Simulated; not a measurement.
# PrAl3Mo2: a trial structure relaxed, part 2 of 4

The task: take a trial cell of PrAl3Mo2 to zero force and stress.

DFT PBE, scalar-relativistic, plane waves, PAW; 4f electrons in the core of a trivalent norm-conserving potential. The steps go on from the part before.

### 3 Coarse relaxation

The input, input.yaml:

```yaml
crystal:
  lattice:
    - [6.00343771, 0.0, 0.0]
    - [-3.00171886, 5.19912957, 0.0]
    - [0.0, 0.0, 3.74706086]
  atoms:
    - { symbol: Pr, position: [0.0, 0.0, 0.5] }
    - { symbol: Al, position: [0.5, 0.0, 0.5] }
    - { symbol: Al, position: [0.0, 0.5, 0.5] }
    - { symbol: Al, position: [0.5, 0.5, 0.5] }
    - { symbol: Mo, position: [0.33333333, 0.66666667, 0.5] }
    - { symbol: Mo, position: [0.66666667, 0.33333333, 0.5] }
basis:
  ecutwfc: 660
kpoints:
  mp_grid: { grid: [3, 3, 4] }
hamiltonian:
  xc: pbe
  pseudopotentials:
    kind: paw
    paw: { Pr: "pseudopotentials/pbe/nc/lanthanide_3plus/Pr.nc.paw" }
scf:
  occupations: { method: gaussian, width: 0.1 }
  lower_state_search: "off"
output:
  forces: true
  stress: true
  eigenvalues: true
relax:
  adjacent_minimum: "off"
  f_tol: 0.04
  max_steps: 70
  cell: { stress_tol: 0.4 }
```

Started as:

```sh
$ dft run input.yaml --threads 1 --pin off --max-ram 2560MiB --backend cpu --events-out ev --progress --plain --runs-dir out
```

What it wrote:

```text
Warning: RAYON_NUM_THREADS=1 ignored (pool sized by the plan → 1); use --threads N
Pr: read from a norm-conserving record beside PAW files; such a site has no one-centre terms, and under a hybrid no exact exchange with its core (scaled_semilocal), whatever hamiltonian.pseudopotentials.frozen_core_exchange says
Engine: dft, aarch64-unknown-linux-gnu
Pseudopotentials: kind: paw
Pseudopotential: Pr, nc, valence charge 11, recommended cutoff 653.07327 eV (normal), <dir>
Pseudopotential: Al, paw, valence charge 3, recommended cutoff 420 eV (normal), Al.paw
Pseudopotential: Mo, paw, valence charge 14, recommended cutoff 420 eV (normal), Mo.paw
Functional definition: PBE
  parameter kappa = 0.804
  parameter beta = 0.06672455060314922
  exchange = pbe_x(kappa = kappa, mu = beta*pi^2/3)
  correlation = pbe_c(beta = beta)
Crystal: 6 atoms, lattice volume = 116.956 Å³
Basis set: ecut = 660 eV, 4479 PW (Γ), exchange–correlation on 108×108×64 points (8 copies of the dense FFT grid, shifted against one another)
Bands: 30, of which v1, the nominal top of the filled ones, is band 24 counted from 1 (23 counted from 0)
Symmetry: 24 space group operations
Space group: P6/mmm (ITA 191), of the structure as read, at distance tolerance 4.9e-5 Å
k-points: 9 of 36
Non-local potential: Pr, projectors of the file, l = 0: 2, l = 1: 2, l = 2: 2, l = 3: 1
Non-local potential: Al, projectors of the file, l = 0: 2, l = 1: 2, l = 2: 1
Non-local potential: Mo, projectors of the file, l = 0: 3, l = 1: 2, l = 2: 2, l = 3: 1
PAW form: soft (Blöchl's): semilocal exchange-correlation on the pseudo side does not see the compensation charge
PAW one-centre angular grid: Al, 110 points (default); XC on 64 Gauss nodes
PAW one-centre angular grid: Mo, 590 points (default); XC on 64 Gauss nodes
Initial density: superposition of atomic densities (chi_scale 0.1, normalization cell, long waves kept (reshape's long-wave potential 0.00 eV rms))
Initial wavefunctions: pseudopotential atomic-orbital guess
Functional: x = pbe(κ = 0.804, μ = 0.2195149727645171), c = pbe(β = 0.06672455060314922)
SCF iter   1: F=—  HF=-12490.990278 eV  |F-HF|=—  |Δ(HF+E_count)|=         —  Δρ=7.38e-2  dr2=1.04e1  ethr=3.10e-3  ⟨swp⟩=6.0  Hψ=1310  notcnv=0
preconditioner: auto → Resta (q_TF=auto, 2.352 Å⁻¹)  ε∞=6.9  [insulator: Δε(μ)=0.174 eV  Ē_g=7.731 eV  σ=0.100 eV  W_gap=0.76  n_scr=26 (ndim 8)  ℏωp=18.8 eV  f_vac=0.000  D(μ)=2.59/eV (n_scr^D=8)  ε∞_Penn≈6.9]
SCF iter   2: F=—  HF=-12488.422430 eV  |F-HF|=—  |Δ(HF+E_count)|=    2.57e0  Δρ=4.24e-2  dr2=3.93e0  ethr=3.10e-3  ⟨swp⟩=3.0  Hψ=518  notcnv=0  defer=10
SCF iter   3: F=—  HF=-12487.102370 eV  |F-HF|=—  |Δ(HF+E_count)|=    1.32e0  Δρ=9.43e-3  dr2=2.63e-1  ethr=3.10e-3  ⟨swp⟩=3.2  Hψ=529  notcnv=0  defer=10
SCF iter   4: F=—  HF=-12487.108214 eV  |F-HF|=—  |Δ(HF+E_count)|=   5.84e-3  Δρ=8.44e-3  dr2=3.27e-1  ethr=5.49e-4  ⟨swp⟩=2.9  Hψ=401  notcnv=0  defer=9
SCF iter   5: F=—  HF=-12487.082052 eV  |F-HF|=—  |Δ(HF+E_count)|=   2.62e-2  Δρ=2.11e-3  dr2=1.76e-2  ethr=5.49e-4  ⟨swp⟩=1.0  Hψ=260  notcnv=0  defer=9
SCF iter   6: F=—  HF=-12487.081845 eV  |F-HF|=—  |Δ(HF+E_count)|=   2.07e-4  Δρ=9.66e-4  dr2=2.75e-3  ethr=3.66e-5  ⟨swp⟩=2.2  Hψ=330  notcnv=0  defer=9
SCF iter   7: F=—  HF=-12487.081762 eV  |F-HF|=—  |Δ(HF+E_count)|=   8.26e-5  Δρ=2.48e-4  dr2=2.10e-4  ethr=5.74e-6  ⟨swp⟩=1.3  Hψ=263  notcnv=0  defer=9
SCF iter   8: F=—  HF=-12487.081751 eV  |F-HF|=—  |Δ(HF+E_count)|=   1.14e-5  Δρ=3.82e-5  dr2=4.38e-6  ethr=4.37e-7  ⟨swp⟩=1.7  Hψ=288  notcnv=0  defer=9
SCF iter   9: F=—  HF=-12487.081923 eV  |F-HF|=—  |Δ(HF+E_count)|=   1.72e-4  Δρ=9.46e-6  dr2=2.43e-7  ethr=9.13e-9  ⟨swp⟩=2.2  Hψ=450  notcnv=0  defer=7
SCF iter  10: F=-12487.081923 eV  HF=-12487.081923 eV  |F-HF|=9.08e-9  |Δ(HF+E_count)|=   1.32e-8  Δρ=2.54e-6  dr2=1.54e-8  ethr=2.08e-10  ⟨swp⟩=10.1  Hψ=1231  notcnv=0
SCF 1 converged in 10 iterations: F = -12487.081923 eV  dr2 = 1.54e-8
relax step   1: F+E_penalty+E_count = -12487.08192263 eV  Δ(F+E_penalty+E_count) = +0.000e0 eV  max|allowed force component| = 5.937e-17 eV/Å  Δτ_max = 0.0000 Å  P = +98.557 GPa  Ω = 116.956 Å³  (10 SCF iters, dr2 threshold 1.00e-7 eV, accepted)
Crystal: 6 atoms, lattice volume = 128.354 Å³
Basis set: ecut = 660 eV, 4941 PW (Γ), exchange–correlation on 108×108×64 points (8 copies of the dense FFT grid, shifted against one another)
Initial density: handed on by an earlier stage of this run
Initial wavefunctions: those handed on with the density
SCF iter   1: F=—  HF=-12496.611709 eV  |F-HF|=—  |Δ(HF+E_count)|=         —  Δρ=2.62e-2  dr2=2.41e0  ethr=3.10e-3  ⟨swp⟩=7.2  Hψ=1284  notcnv=0
preconditioner: auto → Kerker (q_TF=auto, 2.316 Å⁻¹)  [metal: Δε(μ)=0.067 eV  Ē_g=3.528 eV  σ=0.100 eV  W_gap=0.36  n_scr=32 (ndim 8)  ℏωp=16.1 eV  f_vac=0.000  D(μ)=4.27/eV (n_scr^D=32)]
SCF iter   2: F=—  HF=-12496.301907 eV  |F-HF|=—  |Δ(HF+E_count)|=   3.10e-1  Δρ=1.27e-2  dr2=5.96e-1  ethr=3.10e-3  ⟨swp⟩=1.4  Hψ=346  notcnv=0  defer=1
SCF iter   3: F=—  HF=-12496.188939 eV  |F-HF|=—  |Δ(HF+E_count)|=   1.13e-1  Δρ=2.79e-3  dr2=2.52e-2  ethr=1.24e-3  ⟨swp⟩=2.1  Hψ=379  notcnv=0  defer=7
SCF iter   4: F=—  HF=-12496.183722 eV  |F-HF|=—  |Δ(HF+E_count)|=   5.22e-3  Δρ=9.08e-4  dr2=2.86e-3  ethr=5.26e-5  ⟨swp⟩=2.3  Hψ=417  notcnv=0  defer=9
SCF iter   5: F=—  HF=-12496.183495 eV  |F-HF|=—  |Δ(HF+E_count)|=   2.27e-4  Δρ=2.57e-4  dr2=1.14e-4  ethr=5.97e-6  ⟨swp⟩=2.0  Hψ=380  notcnv=0  defer=9
SCF iter   6: F=—  HF=-12496.183682 eV  |F-HF|=—  |Δ(HF+E_count)|=   1.87e-4  Δρ=8.36e-5  dr2=2.65e-5  ethr=2.37e-7  ⟨swp⟩=2.0  Hψ=451  notcnv=0  defer=9
SCF iter   7: F=—  HF=-12496.183683 eV  |F-HF|=—  |Δ(HF+E_count)|=   1.04e-6  Δρ=5.00e-5  dr2=8.52e-6  ethr=5.52e-8  ⟨swp⟩=2.2  Hψ=318  notcnv=0  defer=9
SCF iter   8: F=-12496.183683 eV  HF=-12496.183683 eV  |F-HF|=3.15e-8  |Δ(HF+E_count)|=   4.33e-7  Δρ=1.23e-5  dr2=2.87e-7  ethr=1.25e-9  ⟨swp⟩=8.2  Hψ=1203  notcnv=0
SCF 2 converged in 8 iterations: F = -12496.183683 eV  dr2 = 2.87e-7
relax step   2: F+E_penalty+E_count = -12496.18368262 eV  Δ(F+E_penalty+E_count) = -9.102e0 eV  max|allowed force component| = 6.862e-17 eV/Å  Δτ_max = 0.0000 Å  P = +66.188 GPa  Ω = 128.354 Å³  energy of the carried Pulay correction = -2.174e-4 eV  (8 SCF iters, dr2 threshold 6.00e-7 eV, accepted)
Crystal: 6 atoms, lattice volume = 139.795 Å³
Basis set: ecut = 660 eV, 5385 PW (Γ), exchange–correlation on 108×108×64 points (8 copies of the dense FFT grid, shifted against one another)
iter 1 solved again at ethr=1.60e-3 eV; its pass at ethr=3.10e-3 eV (dr2=7.68e-1 eV) is discarded
SCF iter   1: F=—  HF=-12502.825238 eV  |F-HF|=—  |Δ(HF+E_count)|=         —  Δρ=1.60e-2  dr2=7.66e-1  ethr=1.60e-3  ⟨swp⟩=1.0  Hψ=1636  notcnv=0
preconditioner: auto → Kerker (q_TF=auto, 2.283 Å⁻¹)  [metal: Δε(μ)=0.090 eV  Ē_g=3.267 eV  σ=0.100 eV  W_gap=0.46  n_scr=32 (ndim 8)  ℏωp=15.4 eV  f_vac=0.000  D(μ)=5.08/eV (n_scr^D=44)]
SCF iter   2: F=—  HF=-12502.717895 eV  |F-HF|=—  |Δ(HF+E_count)|=   1.07e-1  Δρ=7.95e-3  dr2=1.98e-1  ethr=1.60e-3  ⟨swp⟩=1.0  Hψ=270  notcnv=0
preconditioner: auto → Resta (q_TF=auto, 2.283 Å⁻¹)  ε∞=22.5  [insulator: Δε(μ)=0.112 eV  Ē_g=3.315 eV  σ=0.100 eV  W_gap=0.56  n_scr=32 (ndim 8)  ℏωp=15.4 eV  f_vac=0.000  D(μ)=4.85/eV (n_scr^D=32)  ε∞_Penn≈22.5]
SCF iter   3: F=—  HF=-12502.673361 eV  |F-HF|=—  |Δ(HF+E_count)|=   4.45e-2  Δρ=1.99e-3  dr2=1.65e-2  ethr=4.12e-4  ⟨swp⟩=2.2  Hψ=361  notcnv=0
SCF iter   4: F=—  HF=-12502.669556 eV  |F-HF|=—  |Δ(HF+E_count)|=   3.80e-3  Δρ=5.92e-4  dr2=8.01e-4  ethr=3.45e-5  ⟨swp⟩=2.3  Hψ=454  notcnv=0  defer=1
SCF iter   5: F=—  HF=-12502.669565 eV  |F-HF|=—  |Δ(HF+E_count)|=   9.53e-6  Δρ=1.52e-4  dr2=4.69e-5  ethr=1.67e-6  ⟨swp⟩=2.0  Hψ=397  notcnv=0  defer=1
SCF iter   6: F=—  HF=-12502.669659 eV  |F-HF|=—  |Δ(HF+E_count)|=   9.36e-5  Δρ=3.61e-5  dr2=4.67e-6  ethr=9.77e-8  ⟨swp⟩=2.0  Hψ=431  notcnv=0  defer=1
SCF iter   7: F=-12502.669660 eV  HF=-12502.669660 eV  |F-HF|=2.47e-8  |Δ(HF+E_count)|=   7.96e-7  Δρ=8.84e-6  dr2=2.03e-7  ethr=1.25e-9  ⟨swp⟩=8.2  Hψ=1269  notcnv=0
SCF 3 converged in 7 iterations: F = -12502.669660 eV  dr2 = 2.03e-7
relax step   3: F+E_penalty+E_count = -12502.66965968 eV  Δ(F+E_penalty+E_count) = -6.486e0 eV  max|allowed force component| = 1.434e-16 eV/Å  Δτ_max = 0.0000 Å  P = +44.130 GPa  Ω = 139.795 Å³  energy of the carried Pulay correction = -4.195e-4 eV  (7 SCF iters, dr2 threshold 6.00e-7 eV, accepted)
[... from here on, the SCF cycles and remarks between the steps are left out ...]
relax step   4: F+E_penalty+E_count = -12507.24698663 eV  Δ(F+E_penalty+E_count) = -4.577e0 eV  max|allowed force component| = 5.937e-17 eV/Å  Δτ_max = 0.0000 Å  P = +28.223 GPa  Ω = 150.955 Å³  energy of the carried Pulay correction = -6.045e-4 eV  (7 SCF iters, dr2 threshold 6.00e-7 eV, accepted)
relax step   5: F+E_penalty+E_count = -12510.58190349 eV  Δ(F+E_penalty+E_count) = -3.335e0 eV  max|allowed force component| = 1.947e-17 eV/Å  Δτ_max = 0.0000 Å  P = +18.239 GPa  Ω = 161.137 Å³  energy of the carried Pulay correction = -7.666e-4 eV  (8 SCF iters, dr2 threshold 6.00e-7 eV, accepted)
relax step   6: F+E_penalty+E_count = -12513.44798164 eV  Δ(F+E_penalty+E_count) = -2.866e0 eV  max|allowed force component| = 7.421e-18 eV/Å  Δτ_max = 0.0000 Å  P = +10.587 GPa  Ω = 167.261 Å³  energy of the carried Pulay correction = -8.753e-4 eV  (9 SCF iters, dr2 threshold 6.00e-7 eV, accepted)
relax step   7: F+E_penalty+E_count = -12515.64212149 eV  Δ(F+E_penalty+E_count) = -2.194e0 eV  max|allowed force component| = 2.178e-17 eV/Å  Δτ_max = 0.0000 Å  P = +5.961 GPa  Ω = 167.584 Å³  energy of the carried Pulay correction = -9.073e-4 eV  (8 SCF iters, dr2 threshold 6.00e-7 eV, accepted)
relax step   8: F+E_penalty+E_count = -12517.40817122 eV  Δ(F+E_penalty+E_count) = -1.766e0 eV  max|allowed force component| = 2.776e-17 eV/Å  Δτ_max = 0.0000 Å  P = +4.005 GPa  Ω = 164.349 Å³  energy of the carried Pulay correction = -8.891e-4 eV  (7 SCF iters, dr2 threshold 6.00e-7 eV, accepted)
relax step   9: F+E_penalty+E_count = -12518.98991238 eV  Δ(F+E_penalty+E_count) = -1.582e0 eV  max|allowed force component| = 6.939e-18 eV/Å  Δτ_max = 0.0000 Å  P = +2.305 GPa  Ω = 162.171 Å³  energy of the carried Pulay correction = -8.865e-4 eV  (7 SCF iters, dr2 threshold 6.00e-7 eV, accepted)
relax step  10: F+E_penalty+E_count = -12519.75280230 eV  Δ(F+E_penalty+E_count) = -7.629e-1 eV  max|allowed force component| = 2.043e-17 eV/Å  Δτ_max = 0.0000 Å  P = +0.915 GPa  Ω = 163.109 Å³  energy of the carried Pulay correction = -9.311e-4 eV  (8 SCF iters, dr2 threshold 6.00e-7 eV, accepted)
relax step  11: F+E_penalty+E_count = -12519.75868115 eV  Δ(F+E_penalty+E_count) = -5.879e-3 eV  max|allowed force component| = 5.782e-18 eV/Å  Δτ_max = 0.0000 Å  P = -0.186 GPa  Ω = 165.750 Å³  energy of the carried Pulay correction = -9.677e-4 eV  (6 SCF iters, dr2 threshold 6.00e-7 eV, accepted)
relax step  12: F+E_penalty+E_count = -12520.09937633 eV  Δ(F+E_penalty+E_count) = -3.407e-1 eV  max|allowed force component| = 5.782e-18 eV/Å  Δτ_max = 0.0000 Å  P = +1.415 GPa  Ω = 165.750 Å³  stress off target by 2.11e0 GPa  SCF on the basis re-selected at this cell (its energy is not comparable with the rows above)  (7 SCF iters)
relax step  13: F+E_penalty+E_count = -12520.12570129 eV  Δ(F+E_penalty+E_count) = -2.632e-2 eV  max|allowed force component| = 6.553e-18 eV/Å  Δτ_max = 0.0000 Å  P = +0.177 GPa  Ω = 169.392 Å³  energy of the carried Pulay correction = -3.022e-5 eV  (7 SCF iters, dr2 threshold 6.00e-7 eV, accepted)
iter 1 solved again at ethr=1.62e-7 eV; its pass at ethr=3.10e-3 eV (dr2=7.77e-5 eV) is discarded
SCF iter   1: F=—  HF=-12520.125553 eV  |F-HF|=—  |Δ(HF+E_count)|=         —  Δρ=3.46e-5  dr2=4.40e-8  ethr=1.62e-7  ⟨swp⟩=3.2  Hψ=1874  notcnv=0
eigensolver tolerance schedule: the retry pair's looser diagonalisation over-reported the residual by 1764.53 of it (diagonalisation noise at 0.10 of the residual, at the tolerance the schedule requests for it); recorded, not acted on — ethr = c·dr2/N_el stays at c = 1.0e-1
preconditioner: auto → Kerker (q_TF=auto, 2.211 Å⁻¹)  [metal: Δε(μ)=0.071 eV  Ē_g=3.239 eV  σ=0.100 eV  W_gap=0.37  n_scr=18 (ndim 8)  ℏωp=14.0 eV  f_vac=0.000  D(μ)=12.66/eV (n_scr^D=134)]
SCF iter   2: F=—  HF=-12520.125712 eV  |F-HF|=—  |Δ(HF+E_count)|=   1.59e-4  Δρ=1.75e-5  dr2=1.87e-8  ethr=9.17e-11  ⟨swp⟩=3.1  Hψ=615  notcnv=0
iter 3 did not close the SCF: its close was put off for the readings that it lacked (scf_convergence_deferred on its scf_iter line)
SCF iter   3: F=-12520.125723 eV  HF=-12520.125723 eV  |F-HF|=2.98e-8  |Δ(HF+E_count)|=   1.02e-5  Δρ=1.53e-6  dr2=3.44e-9  ethr=3.90e-11  ⟨swp⟩=1.1  Hψ=271  notcnv=0
iter 4 did not close the SCF: its close was put off for the readings that it lacked (scf_convergence_deferred on its scf_iter line)
SCF iter   4: F=-12520.125723 eV  HF=-12520.125723 eV  |F-HF|=1.68e-8  |Δ(HF+E_count)|=   1.39e-8  Δρ=9.40e-7  dr2=1.29e-9  ethr=7.16e-12  ⟨swp⟩=1.8  Hψ=368  notcnv=0
iter 5 did not close the SCF: its close was put off for the readings that it lacked (scf_convergence_deferred on its scf_iter line)
SCF iter   5: F=-12520.125723 eV  HF=-12520.125723 eV  |F-HF|=1.50e-9  |Δ(HF+E_count)|=   1.59e-8  Δρ=2.88e-7  dr2=2.81e-10  ethr=2.69e-12  ⟨swp⟩=1.1  Hψ=271  notcnv=0
SCF iter   6: F=-12520.125723 eV  HF=-12520.125723 eV  |F-HF|=2.73e-11  |Δ(HF+E_count)|=   1.61e-9  Δρ=1.01e-7  dr2=2.46e-11  ethr=1.00e-12  ⟨swp⟩=3.1  Hψ=810  notcnv=0
SCF 14 converged in 6 iterations: F = -12520.125723 eV  dr2 = 2.46e-11
relax step  14: F+E_penalty+E_count = -12520.12572271 eV  Δ(F+E_penalty+E_count) = -2.142e-5 eV  max|allowed force component| = 5.204e-18 eV/Å  Δτ_max = 0.0000 Å  P = +0.177 GPa  Ω = 169.392 Å³  stress off target by 2.76e-1 GPa  SCF on the basis re-selected at this cell (its energy is not comparable with the rows above)  (6 SCF iters)
basis re-selected at this cell: Δ(F+E_penalty+E_count) = -2.142e-5 eV, ΔP = -0.001 GPa vs the last step (what re-selecting the basis moved, of the pressure what is left beyond the Pulay correction that the steps carried, after the strain that the cell walked since its last selection, with what the two solves' SCF thresholds leave and, on support functions, any second-order correction that the steps lacked; it is no measure of the basis error at this ecutwfc). This SCF's stress stands 2.76e-1 GPa from its target on what of the cell is left free (relax.cell.stress_tol is 4.00e-1 GPa) and its largest allowed force component is 5.20e-18 eV/Å (relax.f_tol is 4.00e-2 eV/Å): within both
SCF converged after 6 iterations
Free energy (F): -12520.125723 eV
Harris-Foulkes:  -12520.125723 eV  (|F-HF|=2.73e-11)
Internal energy: -12520.062437 eV  (E = F + TS)
E sigma→0 (E₀):  -12520.094080 eV
Entropy (-TS):   -0.063286 eV (-10.548 meV/atom)
Fermi energy:    6.952829 eV
--- Per-component energies (eV) ---
  E_band       = -552.422921
  E_kinetic    = 1179.991130
  E_local      = -4366.005930  (includes V_loc(G=0)·N_el)
  E_nonlocal   = 387.388003
  E_hartree    = 1628.767041
  E_xc         = -712.224341
  E_vxc        = -709.352972  (∫ρ·V_xc dr)
  E_paw        = -7807.033056  (= ΣΔE_a)
  E_vpaw       = -301.977320  (= ΣTr[D̂ρ^β])
  E_aug_tail   = -0.000008  (compensation charges beyond the density's cutoff)
  E_ewald      = -2830.945275
  E_smearing   = -0.063286  (= −TS)
  E_closure    = 0.000000  (closes the sum)
  Σ components = -12520.125723   (vs F -12520.125723, Δ=0.00e0)
--- Forces (eV/Å), atoms counted from 1 ---
  atom   1  Pr     0.00000000     0.00000000     0.00000000
  atom   2  Al     0.00000000    -0.00000000     0.00000000
  atom   3  Al     0.00000000     0.00000000     0.00000000
  atom   4  Al     0.00000000     0.00000000     0.00000000
  atom   5  Mo    -0.00000000    -0.00000000     0.00000000
  atom   6  Mo     0.00000000     0.00000000    -0.00000000
  max |Σ_I F_I| component: 3.47e-18 eV/Å
--- Stress (GPa, compression-positive) ---
        0.275529       0.000000       0.000000
        0.000000       0.275529       0.000000
        0.000000       0.000000      -0.021230
  P = ⅓ Tr σ = 0.1766 GPa (1.766 kbar)
--- Band table (eV; the first three rows and the last of 9) ---
  k-point 0: bands = ["-53.0203", "-53.0198", "-30.7399", "-27.1196", "-27.1196", "-27.1146", "-27.1146", "-26.7185", "-26.7184", "-12.5666", "-12.5666", "-9.5477", "0.1596", "1.5001", "1.5001", "3.6380", "4.7528", "4.8677", "4.8677", "5.1130", "5.5375", "6.2857", "6.2857", "6.3180", "6.3180", "6.8092", "8.1373", "8.1373", "8.5033", "9.5071"]
  k-point 1: bands = ["-52.9638", "-52.9634", "-30.2809", "-27.1984", "-27.1984", "-27.0649", "-27.0649", "-27.0602", "-27.0602", "-12.5248", "-12.1778", "-12.1778", "1.4047", "2.4799", "2.4799", "5.0443", "5.5976", "5.5976", "6.0826", "6.0826", "6.5916", "6.5916", "6.7688", "7.0045", "7.8142", "7.8142", "7.8469", "7.8469", "7.9666", "9.1338"]
  k-point 2: bands = ["-52.9067", "-52.9062", "-29.7604", "-27.6539", "-27.6538", "-27.0096", "-27.0096", "-27.0052", "-27.0052", "-14.7623", "-11.7374", "-11.7374", "4.1924", "4.1924", "4.2650", "5.1523", "5.1523", "5.3576", "5.5264", "5.5264", "5.5560", "5.5560", "6.6045", "6.7722", "6.7722", "8.5639", "8.5639", "9.0357", "9.0357", "9.5728"]
  k-point 8: bands = ["-52.9064", "-52.9064", "-29.7604", "-27.6538", "-27.6538", "-27.0095", "-27.0074", "-27.0074", "-27.0052", "-14.7623", "-11.7374", "-11.7374", "4.1591", "4.3969", "4.3969", "4.7775", "4.7775", "5.3700", "5.4435", "5.4435", "5.5417", "6.8267", "6.8267", "6.9906", "6.9906", "7.0318", "7.6442", "8.9804", "9.1277", "9.1277"]
--- Relaxed structure (12 steps of the walk, 12 accepted, 2 SCFs on fresh bases) ---
  F+E_penalty+E_count = -12520.12572271 eV   max|allowed force component| = 5.204e-18 eV/Å   (the final SCF, on the basis selected at the relaxed cell)
  cell:  # Å, volume = 169.3915 Å³
    - [8.467977705185032, 4.071824388487702e-9, 0.0]
    - [-4.2339888561188195, 7.333483809334578, 0.0]
    - [0.0, 0.0, 2.7277318334718794]
  atoms:
    - { symbol: Pr, position: [-9.661075122800865e-35, -5.612769646285031e-35, 0.49999999999999994] }
    - { symbol: Al, position: [0.5, -5.169878828456423e-26, 0.49999999999999994] }
    - { symbol: Al, position: [0.0, 0.4999999999999999, 0.49999999999999994] }
    - { symbol: Al, position: [0.5, 0.49999999999999994, 0.49999999999999994] }
    - { symbol: Mo, position: [0.3333333333333332, 0.6666666666666664, 0.49999999999999994] }
    - { symbol: Mo, position: [0.6666666666666666, 0.3333333333333332, 0.49999999999999994] }
```

Run time: 1.9 min. Hardware: 1 thread of Arm Neoverse N1, shared host; peak memory 0.47 GiB.

Relaxation path:

| step | energy from step 1 (eV/cell) | largest force component (eV/Å) | pressure (GPa) | volume (Å³) |
| --- | --- | --- | --- | --- |
| 1 | 0.0000 | 0.0000 | 98.56 | 116.96 |
| 2 | -9.1018 | 0.0000 | 66.19 | 128.35 |
| 3 | -15.5877 | 0.0000 | 44.13 | 139.79 |
| 4 | -20.1651 | 0.0000 | 28.22 | 150.96 |
| 5 | -23.5000 | 0.0000 | 18.24 | 161.14 |
| 6 | -26.3661 | 0.0000 | 10.59 | 167.26 |
| 7 | -28.5602 | 0.0000 | 5.96 | 167.58 |
| 8 | -30.3262 | 0.0000 | 4.01 | 164.35 |
| 9 | -31.9080 | 0.0000 | 2.31 | 162.17 |
| 10 | -32.6709 | 0.0000 | 0.92 | 163.11 |
| 11 | -32.6768 | 0.0000 | -0.19 | 165.75 |
| 12 | -33.0175 | 0.0000 | 1.41 | 165.75 |
| 13 | -33.0438 | 0.0000 | 0.18 | 169.39 |
| 14 | -33.0438 | 0.0000 | 0.18 | 169.39 |

Step 1 is the start. Steps 12, 14 each repeat the geometry before them on a plane-wave basis chosen anew, so the energy can jump there without any move.

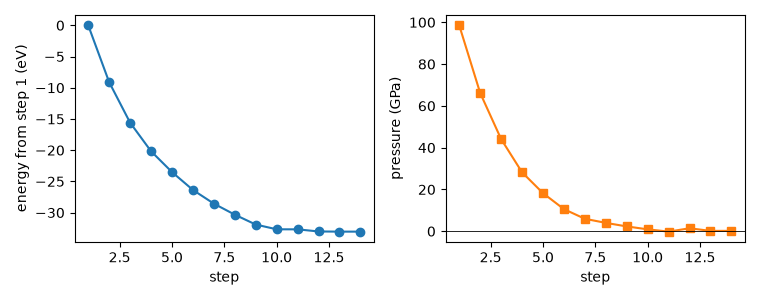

Energy and pressure along the relaxation.

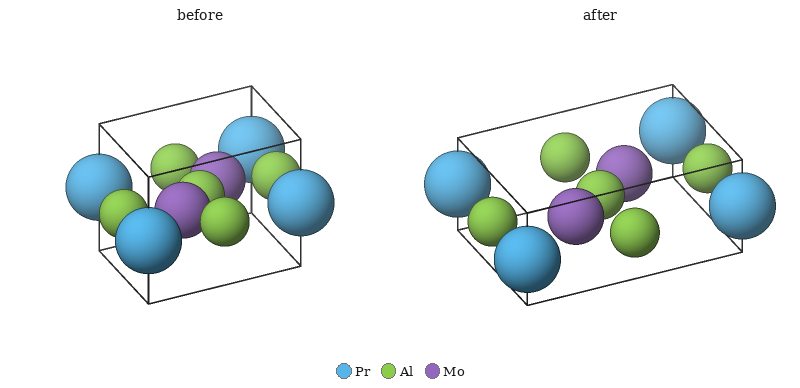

Before and after, at one scale.

|  | before | after | change |
| --- | --- | --- | --- |
| a (Å) | 6.003 | 8.468 | +41.1 % |
| b (Å) | 6.003 | 8.468 | +41.1 % |
| c (Å) | 3.747 | 2.728 | -27.2 % |
| volume (Å³/atom) | 19.49 | 28.23 | +44.8 % |
| shortest distance (Å) | 1.733 | 2.444 | +41.1 % |
| space group (0.01 Å) | P6/mmm | P6/mmm | same |

Forces and stress were held to the start's 24 operations: a distortion of lower symmetry was not tested.

(Continued in part 3 of 4.)
